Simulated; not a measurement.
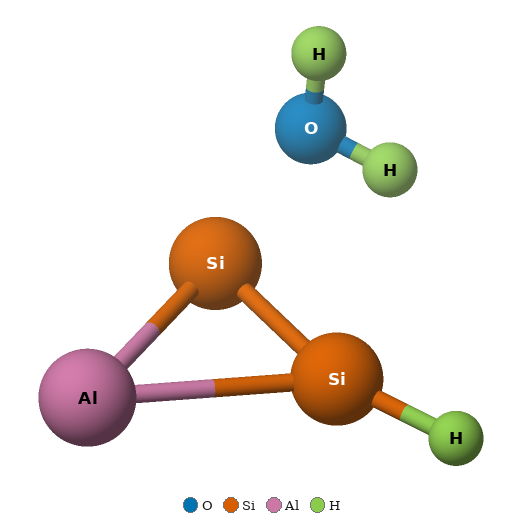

The geometry was computed by an optimisation with PBE-D4/def2-SVP. No frequency run is at hand to confirm it as a minimum. Method: RKS PBE-D4/def2-SVP.

Computed properties:

The species is AlH3OSi2.
- dipole moment: 4.03 D
- dispersion correction: −20.8 kJ/mol

Cost: a run of the calculation behind this (7 atoms in its input) took 20 s on 2 threads of Intel Xeon 6975P-C. The host was shared, and the program was a development build.
